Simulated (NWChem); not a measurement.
# Run report: SiNH3F (charge −1), polarizability calculation (part 1 of 4)

System: SiNH3F, charge −1, SMILES N[SiH-]F.
Method: B3PW91/cc-pVDZ, RKS (NWChem 7.3.0).

The geometry comes from this level: GFN2-xTB.

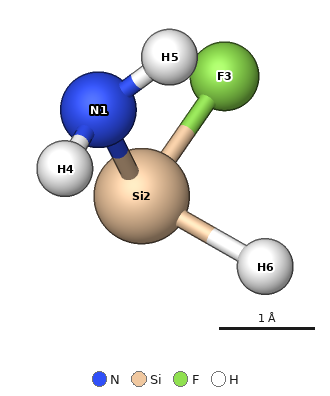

Figure 1. The input geometry (ball-and-stick view, seen at a tilt; atoms are numbered from 1 in the order of the input). Bond lengths as drawn: F–Si 1.72 Å, H–N 1.01 to 1.02 Å, H–Si 1.56 Å and N–Si 1.79 Å.

**The input**
```
start nw
title "FH3NSi polarizability"
memory stack 880 mb heap 220 mb global 1100 mb
charge -1

geometry units angstroms noautosym nocenter
 zmatrix
   N
   Si 1 r2
   F 2 r3 1 a3
   H 1 r4 2 a4 3 d4
   H 1 r5 4 a5 2 d5
   H 2 r6 3 a6 1 d6
 variables
   r2 1.786114
   r3 1.718744
   a3 97.35671
   r4 1.014212
   a4 111.26174
   d4 -166.81136
   r5 1.021486
   a5 107.09902
   d5 -126.79726
   r6 1.559796
   a6 93.08138
   d6 -103.38432
 end
end

basis spherical
 N library cc-pVDZ
 Si library cc-pVDZ
 F library cc-pVDZ
 H library cc-pVDZ
end

dft
 xc b3pw91
 grid xfine
 convergence energy 1e-05
 direct
end

property
 response 1 0.0428
end

task dft property
```

Hardware: 1 thread of AMD EPYC (Zen 3), 64 GiB of memory available, shared host.

Launch command:
```bash
nwchem nw.nw > nw.out
```

**Output**
```
Northwest Computational Chemistry Package (NWChem) 7.3.0
             --------------------------------------------------------

           Job information
           ---------------

    nwchem branch   = 7.3.0
    use scalapack   = T
    input           = nw.nw
    prefix          = nw.
    data base       = ./nw.db
    status          = startup
    nproc           =        1

           Memory information
           ------------------

    heap     =     28835840 doubles =      220.0 Mbytes
    stack    =    115343357 doubles =      880.0 Mbytes
    global   =    144179200 doubles =     1100.0 Mbytes (distinct from heap & stack)
    total    =    288358397 doubles =     2200.0 Mbytes
    verify   = yes
    hardfail = no

           Directory information
           ---------------------

  0 permanent = .
  0 scratch   = .

                                NWChem Input Module
                                -------------------

                               FH3NSi polarizability
                               ---------------------

 Scaling coordinates for geometry "geometry" by  1.889725989
 (inverse scale =  0.529177249)

                             Geometry "geometry" -> ""
                             -------------------------

 Output coordinates in angstroms (scale by  1.889725989 to convert to a.u.)

  No.       Tag          Charge          X              Y              Z
 ---- ---------------- ---------- -------------- -------------- --------------
    1 N                    7.0000     0.00000000     0.00000000     0.00000000
    2 Si                  14.0000     0.00000000     0.00000000     1.78611400
    3 F                    9.0000     1.70459563     0.00000000     2.00619281
    4 H                    1.0000    -0.92024835     0.21564982    -0.36778268
    5 H                    1.0000     0.65736716     0.64894242    -0.43609150
    6 H                    1.0000    -0.12932164     1.51523688     2.13295211

      Atomic Mass
      -----------

      N                 14.003070
      Si                27.976930
      F                 18.998400
      H                  1.007825

 Effective nuclear repulsion energy (a.u.)     105.9374495847

            Nuclear Dipole moment (a.u.)
            ----------------------------
        X                 Y               Z
 ---------------- ---------------- ----------------
    28.2498120363     4.4972249322    83.8857099265

                                Z-matrix (user)
                                --------

 Units are Angstrom for bonds and degrees for angles

      Type          Name      I     J     K     L     M      Value
      ----------- --------  ----- ----- ----- ----- ----- ----------
    1 Stretch      r2          2     1                       1.78611
    2 Stretch      r3          3     2                       1.71874
    3 Bend         a3          3     2     1                97.35671
    4 Stretch      r4          4     1                       1.01421
    5 Bend         a4          4     1     2               111.26174
    6 Torsion      d4          4     1     2     3        -166.81136
    7 Stretch      r5          5     1                       1.02149
    8 Bend         a5          5     1     4               107.09902
    9 Torsion      d5          5     1     4     2        -126.79726
   10 Stretch      r6          6     2                       1.55980
   11 Bend         a6          6     2     3                93.08138
   12 Torsion      d6          6     2     3     1        -103.38432

            XYZ format geometry
            -------------------
     6
 geometry
 N                     0.00000000     0.00000000     0.00000000
 Si                    0.00000000     0.00000000     1.78611400
 F                     1.70459563     0.00000000     2.00619281
 H                    -0.92024835     0.21564982    -0.36778268
 H                     0.65736716     0.64894242    -0.43609150
 H                    -0.12932164     1.51523688     2.13295211

 ==============================================================================
                                internuclear distances
 ------------------------------------------------------------------------------
       center one      |      center two      | atomic units |  angstroms
 ------------------------------------------------------------------------------
    2 Si               |   1 N                |     3.37527  |     1.78611
    3 F                |   2 Si               |     3.24796  |     1.71874
    4 H                |   1 N                |     1.91658  |     1.01421
    5 H                |   1 N                |     1.93033  |     1.02149
    6 H                |   2 Si               |     2.94759  |     1.55980
 ------------------------------------------------------------------------------
                         number of included internuclear distances:          5
 ==============================================================================

 ==============================================================================
                                 internuclear angles
 ------------------------------------------------------------------------------
        center 1       |       center 2       |       center 3       |  degrees
 ------------------------------------------------------------------------------
    2 Si               |   1 N                |   4 H                |   111.26
    2 Si               |   1 N                |   5 H                |   115.27
    4 H                |   1 N                |   5 H                |   107.10
    1 N                |   2 Si               |   3 F                |    97.36
    1 N                |   2 Si               |   6 H                |   102.85
    3 F                |   2 Si               |   6 H                |    93.08
 ------------------------------------------------------------------------------
                            number of included internuclear angles:          6
 ==============================================================================

                      Basis "ao basis" -> "" (spherical)
                      -----
  [basis functions not shown]

 Summary of "ao basis" -> "" (spherical)
 ------------------------------------------------------------------------------
       Tag                 Description            Shells   Functions and Types
 ---------------- ------------------------------  ------  ---------------------
 N                          cc-pVDZ                  6       14   3s2p1d
 Si                         cc-pVDZ                  8       18   4s3p1d
 F                          cc-pVDZ                  6       14   3s2p1d
 H                          cc-pVDZ                  3        5   2s1p

                              NWChem Property Module
                              ----------------------

                               FH3NSi polarizability

                                 NWChem DFT Module
                                 -----------------

                               FH3NSi polarizability

 Summary of "ao basis" -> "ao basis" (spherical)
 ------------------------------------------------------------------------------
       Tag                 Description            Shells   Functions and Types
 ---------------- ------------------------------  ------  ---------------------
 N                          cc-pVDZ                  6       14   3s2p1d
 Si                         cc-pVDZ                  8       18   4s3p1d
 F                          cc-pVDZ                  6       14   3s2p1d
 H                          cc-pVDZ                  3        5   2s1p

  Caching 1-el integrals

            General Information
            -------------------
          SCF calculation type: DFT
          Wavefunction type:  closed shell.
          No. of atoms     :     6
          No. of electrons :    34
           Alpha electrons :    17
            Beta electrons :    17
          Charge           :    -1
          Spin multiplicity:     1
          Use of symmetry is: off; symmetry adaption is: off
          Maximum number of iterations:  50
          This is a Direct SCF calculation.
          AO basis - number of functions:    61
                     number of shells:    29
          Convergence on energy requested:  1.00D-05
          Convergence on density requested:  1.00D-05
          Convergence on gradient requested:  5.00D-04

              XC Information
              --------------
                       B3PW91 Method XC Functional
                     Hartree-Fock (Exact) Exchange  0.200
                        Slater Exchange Functional  0.800 local
                    Becke 1988 Exchange Functional  0.720 non-local
                Perdew 1991 Correlation Functional  0.810 non-local
            Perdew 1991 LDA Correlation Functional  1.000 local

             Grid Information
             ----------------
          Grid used for XC integration:  xfine
          Radial quadrature: Mura-Knowles
          Angular quadrature: Lebedev.
          Tag              B.-S. Rad. Rad. Pts. Rad. Cut. Ang. Pts.
          ---              ---------- --------- --------- ---------
          N                   0.65      100           9.0      1454
          Si                  1.10      125           9.0      1454
          F                   0.50      100          10.0      1454
          H                   0.35      100          10.0      1202
          Grid pruning is: on
          Number of quadrature shells:   625
          Spatial weights used:  Erf1

          Convergence Information
          -----------------------
          Convergence aids based upon iterative change in
          total energy or number of iterations.
          Levelshifting, if invoked, occurs when the
          HOMO/LUMO gap drops below (HL_TOL):  1.00D-02
          DIIS, if invoked, will attempt to extrapolate
          using up to (NFOCK): 10 stored Fock matrices.

                    Damping( 0%)  Levelshifting(0.5)       DIIS
                  --------------- ------------------- ---------------
          dE  on:    start            ASAP                start
          dE off:    2 iters         50 iters            50 iters

      Screening Tolerance Information
      -------------------------------
          Density screening/tol_rho:  1.00D-10
          AO Gaussian exp screening on grid/accAOfunc:  12
          CD Gaussian exp screening on grid/accCDfunc:  20
          XC Gaussian exp screening on grid/accXCfunc:  20
          Schwarz screening/accCoul:  1.00D-08

      Superposition of Atomic Density Guess
      -------------------------------------

 Sum of atomic energies:        -444.01699426

 Renormalizing density from      33.00 to     34

      Non-variational initial energy
      ------------------------------

 Total energy =    -452.695496
 1-e energy   =    -850.567465
 2-e energy   =     291.934520
 HOMO         =       0.118289
 LUMO         =       0.323630

   Time after variat. SCF:      1.4
   Time prior to 1st pass:      1.4

 Grid_pts file          = ./nw.gridpts.0
 Record size in doubles =  12289        No. of grid_pts per rec  =   3070
 Max. records in memory =    327        Max. recs in file   = *********

           Memory utilization after 1st SCF pass:
           Heap Space remaining (MW):        0.00                  88
          Stack Space remaining (MW):      115.34           115342852

   convergence    iter        energy       DeltaE   RMS-Dens  Diis-err    time
 ---------------- ----- ----------------- --------- --------- ---------  ------
 d= 0,ls=0.0,diis     1   -445.7780434298 -5.52D+02  2.14D-02  5.68D-01     5.2
 d= 0,ls=0.0,diis     2   -445.8251729016 -4.71D-02  9.31D-03  2.09D-01     8.4
 d= 0,ls=0.0,diis     3   -445.8514553510 -2.63D-02  2.12D-03  2.52D-02    11.8
 d= 0,ls=0.0,diis     4   -445.8539526321 -2.50D-03  6.53D-04  3.23D-03    15.2
 d= 0,ls=0.0,diis     5   -445.8543216047 -3.69D-04  1.11D-04  6.03D-05    18.5
  Resetting Diis
 d= 0,ls=0.0,diis     6   -445.8543282288 -6.62D-06  3.09D-05  8.21D-06    21.9
 d= 0,ls=0.0,diis     7   -445.8543289756 -7.47D-07  1.33D-05  4.19D-07    26.8
 d= 0,ls=0.0,diis     8   -445.8543289489  2.67D-08  7.03D-06  8.19D-07    32.3

         Total DFT energy =     -445.854328948896
      One electron energy =     -836.311226089232
           Coulomb energy =      324.160372059831
    Exchange-Corr. energy =      -39.640924504232
 Nuclear repulsion energy =      105.937449584738

 Numeric. integr. density =       34.000000028676

     Total iterative time =     31.0s

                       DFT Final Molecular Orbital Analysis
                       ------------------------------------

 Vector    1  Occ=2.000000D+00  E=-6.587706D+01
              MO Center=  3.1D-06,  2.0D-06,  1.8D+00, r^2= 4.7D-03
   Bfn.  Coefficient  Atom+Function         Bfn.  Coefficient  Atom+Function
  ----- ------------  ---------------      ----- ------------  ---------------
    15      0.999988  2 Si s

 Vector    2  Occ=2.000000D+00  E=-2.439702D+01
              MO Center=  1.7D+00,  1.2D-06,  2.0D+00, r^2= 1.2D-02
   Bfn.  Coefficient  Atom+Function         Bfn.  Coefficient  Atom+Function
  ----- ------------  ---------------      ----- ------------  ---------------
    33      1.002798  3 F  s

 Vector    3  Occ=2.000000D+00  E=-1.408004D+01
              MO Center= -4.3D-05,  1.4D-04, -4.2D-05, r^2= 2.0D-02
   Bfn.  Coefficient  Atom+Function         Bfn.  Coefficient  Atom+Function
  ----- ------------  ---------------      ----- ------------  ---------------
     1      1.004550  1 N  s

 Vector    4  Occ=2.000000D+00  E=-5.040566D+00
              MO Center=  3.2D-03,  1.9D-03,  1.8D+00, r^2= 1.1D-01
   Bfn.  Coefficient  Atom+Function         Bfn.  Coefficient  Atom+Function
  ----- ------------  ---------------      ----- ------------  ---------------
    16      1.011816  2 Si s

 Vector    5  Occ=2.000000D+00  E=-3.397360D+00
              MO Center= -1.0D-03,  3.8D-04,  1.8D+00, r^2= 1.0D-01
   Bfn.  Coefficient  Atom+Function         Bfn.  Coefficient  Atom+Function
  ----- ------------  ---------------      ----- ------------  ---------------
    19      0.870268  2 Si px                21      0.432316  2 Si pz
    20     -0.243883  2 Si py

 Vector    6  Occ=2.000000D+00  E=-3.395169D+00
              MO Center= -1.8D-04,  7.0D-04,  1.8D+00, r^2= 1.0D-01
   Bfn.  Coefficient  Atom+Function         Bfn.  Coefficient  Atom+Function
  ----- ------------  ---------------      ----- ------------  ---------------
    21      0.783372  2 Si pz                20      0.582254  2 Si py
    19     -0.225443  2 Si px

 Vector    7  Occ=2.000000D+00  E=-3.391149D+00
              MO Center= -1.5D-03, -2.7D-03,  1.8D+00, r^2= 1.0D-01
   Bfn.  Coefficient  Atom+Function         Bfn.  Coefficient  Atom+Function
  ----- ------------  ---------------      ----- ------------  ---------------
    20      0.777153  2 Si py                21     -0.450933  2 Si pz
    19      0.441759  2 Si px
```

Time and hardware: the NWChem run behind this (6 atoms in its input) took 4 min of wall time on one thread of AMD EPYC 7R43 (Zen 3). The machine was shared with other jobs, which can slow a run.
